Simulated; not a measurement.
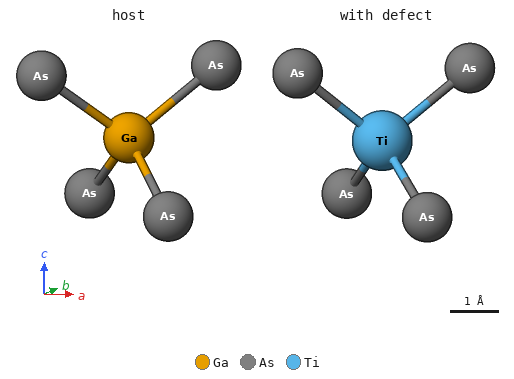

Left: perfect GaAs. Right: the same region with one point defect, after relaxing the atoms in a supercell of 64 sites. Style: ball-and-stick. Shown: the atoms within 3.8 Å of one point, slightly off an axis.

All numbers below come from DFT, PBEsol, PAW, plane waves. Set-up: plane-wave cutoff 420 eV; k-point mesh 1 × 1 × 1; mesh shifted by (0.25, 0.25, 0.25); collinear spin. Fermi-Dirac smearing of 0.01 eV. A uniform background neutralises the charged cell. The axes drawn are those of the host's conventional cell.

> What kind of defect was made?

A gallium atom is replaced by titanium.

The charge state of the cell is +1.

> How does the lattice respond?

In the host the Ga atom has 4 As at 2.45 Å; the Ti atom ends with 4 As at 2.46 Å. Of the host's atoms, an arsenic atom moves furthest from its site, by 0.10 Å. The Ti atom itself moves 0.10 Å from where it was put. The cell ends without a net magnetic moment.

Limits of the set-up: the cell is charged, on a uniform background, and energies carry no finite-size correction.

Run time: the run behind this (64 atoms in its input, 3 SCF iterations) took 13 s of wall time on one NVIDIA H100 GPU, with 11 threads of AMD EPYC 7R13. The machine was shared, so the time is rough. The program was a development build.
